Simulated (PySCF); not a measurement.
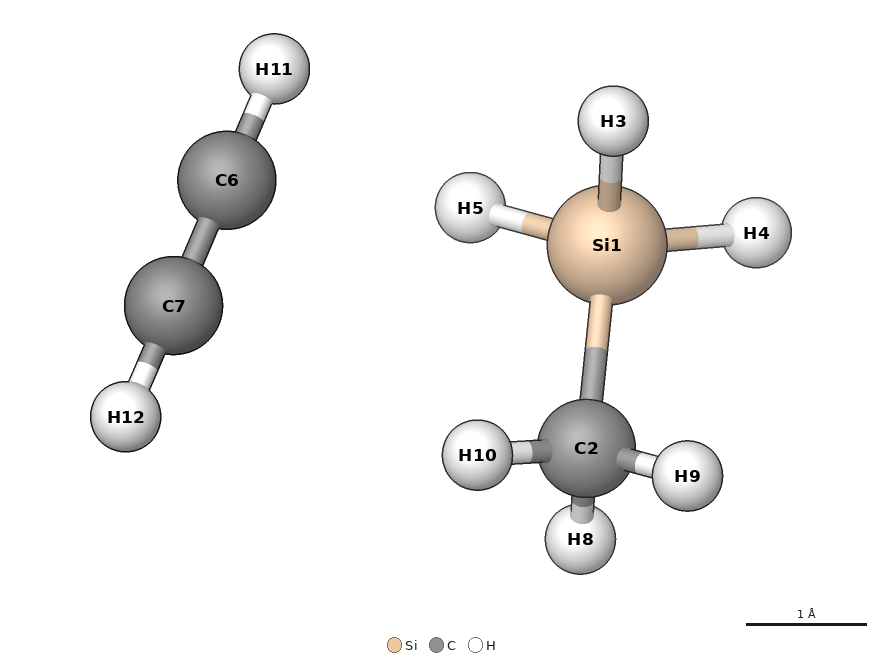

Numbered structure. Computed geometry: PBE0-D4/def2-TZVP optimisation. No frequency run is at hand to confirm it as a minimum.

Estimate the angles C2–Si1–H3, C2–Si1–H4, C2–Si1–H5, Si1–C2–H8, Si1–C2–H9, Si1–C2–H10, C7–C6–H11, C6–C7–H12.

```
     angle  degrees
 C2–Si1–H3    110.9
 C2–Si1–H4    110.9
 C2–Si1–H5    111.1
 Si1–C2–H8    110.8
 Si1–C2–H9    110.9
Si1–C2–H10    110.0
 C7–C6–H11    180.0
 C6–C7–H12    179.8
```

Time and hardware: the PBE0-D4/def2-TZVP run behind this (12 atoms in its input) needed 8.2 min of wall time on 4 threads of Arm Neoverse V2. The host was shared with other jobs.
